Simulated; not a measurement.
**AlClH₃N: density, localisation and related maps**

| atom | x (Å) | y (Å) | z (Å) |
| --- | --- | --- | --- |
| Al | 0.3352 | -0.3274 | -0.9131 |
| N | 1.2308 | 0.0925 | 1.1751 |
| H | 0.5564 | 0.6580 | 1.6932 |
| H | 1.3415 | -0.7802 | 1.6947 |
| H | 2.1337 | 0.5680 | 1.1852 |
| Cl | -1.6427 | -0.2109 | 0.1364 |

Computed with an electronic-structure code, RKS B3LYP-D4/6-31G*.

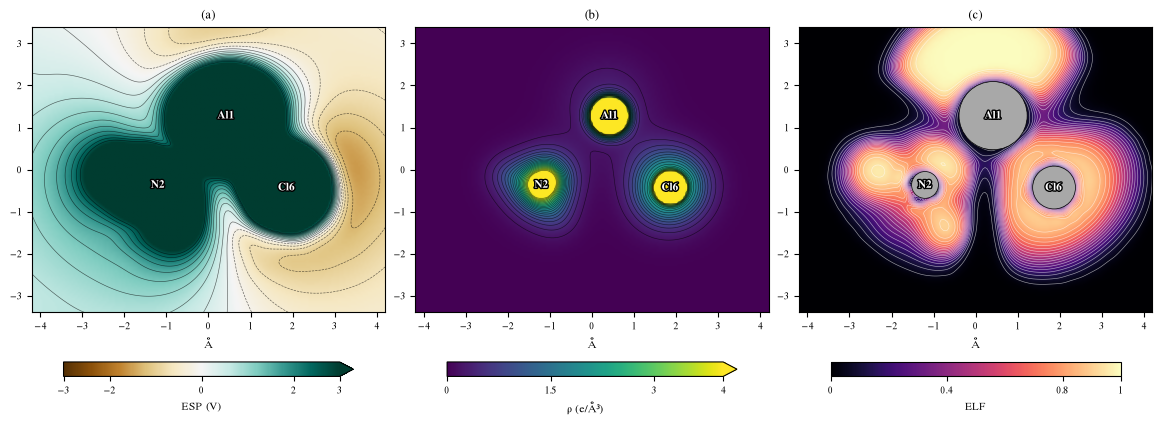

Figure 1. (a) electrostatic potential; (b) total electron density; (c) electron localisation function on the plane of atoms N2, Al1 and Cl6. Grey discs cover the atomic cores in the ELF map.

What does the map show?

Answer. The plane passes through Al, N and Cl nuclei.
Al–Cl (2.24 Å): ρ at the midpoint is about 0.56 e/Å³; the ELF peaks at about 0.85 in the valence shell of Cl, 0.9 Å from its nucleus, and is about 0.75 at the midpoint.
Al–N (2.31 Å): the density is about 0.3 e/Å³ at the midpoint, with its minimum of 0.23 e/Å³ about 0.9 Å from Al; the ELF peaks at about 0.95 in the valence shell of N, 0.7 Å from its nucleus, and is about 0.60 at the midpoint.
The ELF also peaks beside Cl6 and Al1, away from the bonds: lone-pair regions.
In this plane, outside the dense part of the molecule, the potential is most negative (−1.6 V) near Cl6.

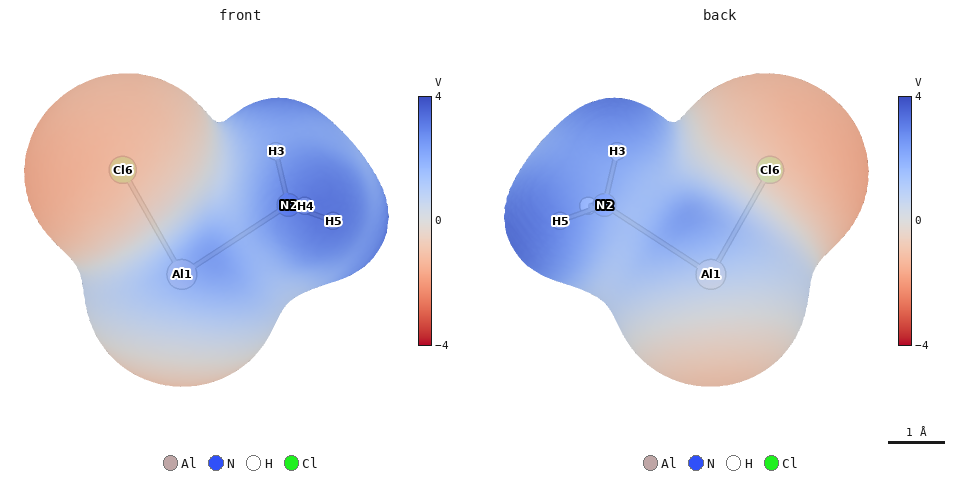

Figure 2. The electrostatic potential painted on the density surface at 0.004 e/bohr³, seen from the front and from behind; red is negative and blue positive.

Describe the electrostatic potential map.

Answer. The most negative region (about −1.5 V) lies over Cl6, the most positive (about +3.2 V) over H4 and H5.

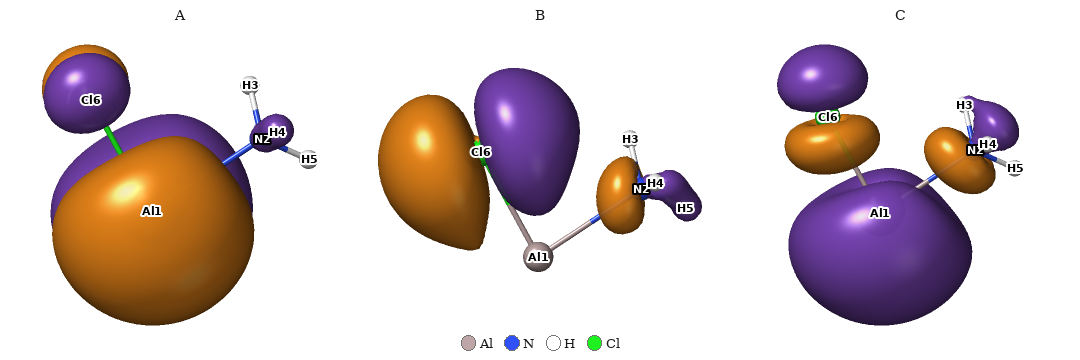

Figure 3. Three frontier orbitals at ±0.08 Å⁻³ᐟ² (orange and purple are the two phases), in no order.

Which picture is the HOMO−1, the HOMO and the LUMO?

Answer. B is the HOMO−1 (−7.71 eV). It lies mainly on Cl6 (about 90 %); largely a lone pair of Cl6. C is the HOMO (−5.45 eV). It lies mainly on Al1 (about 75 %), Cl6 (about 15 %) and N2 (about 5 %). A is the LUMO (−1.16 eV). Its weight (Hirshfeld) is mainly on Al1 (about 85 %) and Cl6 (about 10 %).

What is the HOMO–LUMO gap?

Answer. 4.29 eV between the orbital energies.

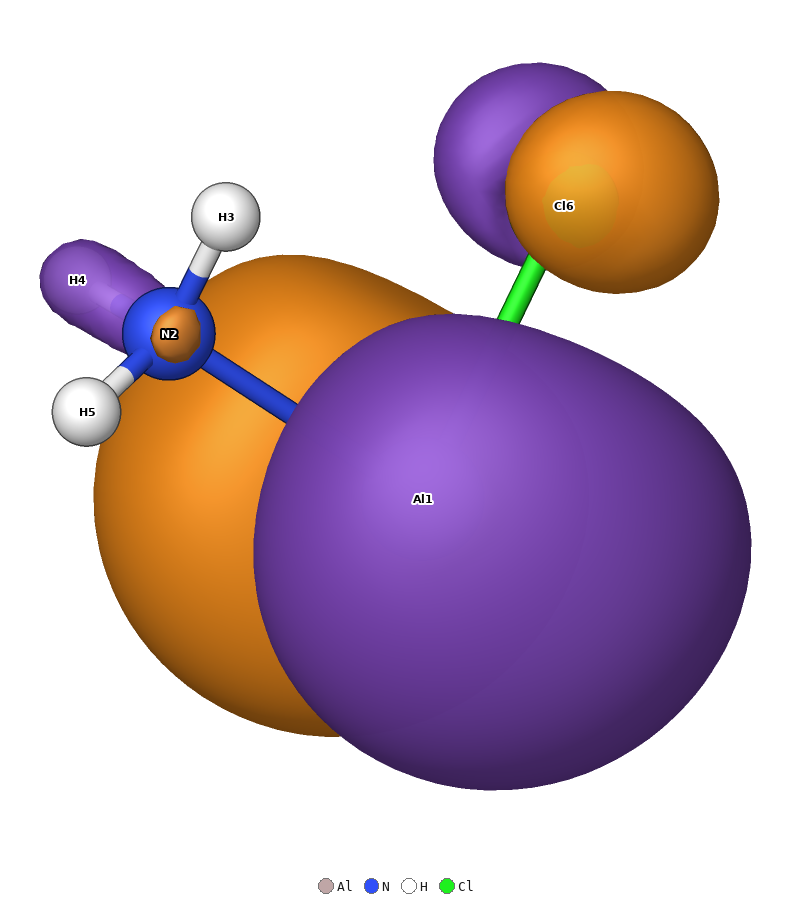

Figure 4. The LUMO at ±0.08 Å⁻³ᐟ² (orange and purple are the two phases), seen at an oblique angle.

Where does this orbital lie, and at what energy?

Answer. It lies mainly on Al1 (about 85 %) and Cl6 (about 10 %). Its energy is −1.16 eV.

Timing: the B3LYP-D4/6-31G* relaxation behind this (6 atoms in its input) took 29 s of wall time on one thread of Arm Neoverse V1, with a peak memory of 0.13 GiB. The command was `dft run input.yaml --threads 1 --pin off --max-ram 2048MiB --backend cpu --events-out ev --progress --plain --runs-dir out`. The host was shared, so the time is rough. The program was a development build.
